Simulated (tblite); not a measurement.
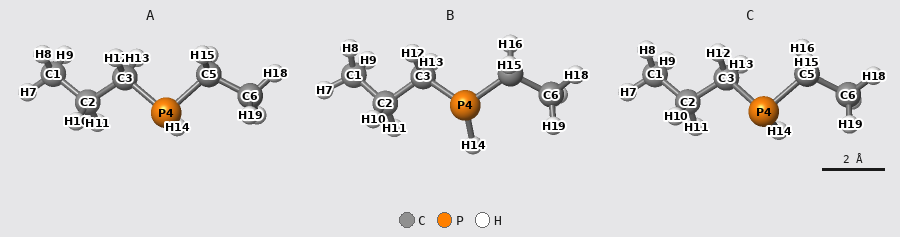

3 geometries from one relaxation of C$_{5}$H$_{13}$P, in shuffled order. Style: ball-and-stick. Shown at a tilt.

Computed with tblite, GFN2-xTB geometry optimisation, gas phase. 

Order the frames from highest to lowest energy.

B, C, A. They are steps 0, 32, 113, at +35.5 kcal/mol, +1.07 kcal/mol relative to the last. An H atom moves most after the best rigid fit: 0.93 Å. By element the largest moves are H 0.93 Å, C 0.25 Å, P 0.24 Å. Near-neighbour distances that change, for instance: C–H 1.138 → 1.088 Å, C–P 1.825 → 1.863 Å, C–H 1.123 → 1.094 Å, H–P 1.430 → 1.404 Å. Bond angles that change, for instance: C–P–H 115.7° → 95.1°, C–P–C 113.2° → 98.5°, C–C–H 103.8° → 110.4°. After 113 geometry steps the energy has fallen by 35.5 kcal/mol.

Run time: the GFN2-xTB geometry optimisation behind this (19 atoms in its input) took 0.72 s on one thread of Arm Neoverse V1, with a peak memory of 0.18 GiB. The host was shared, so the time is rough.
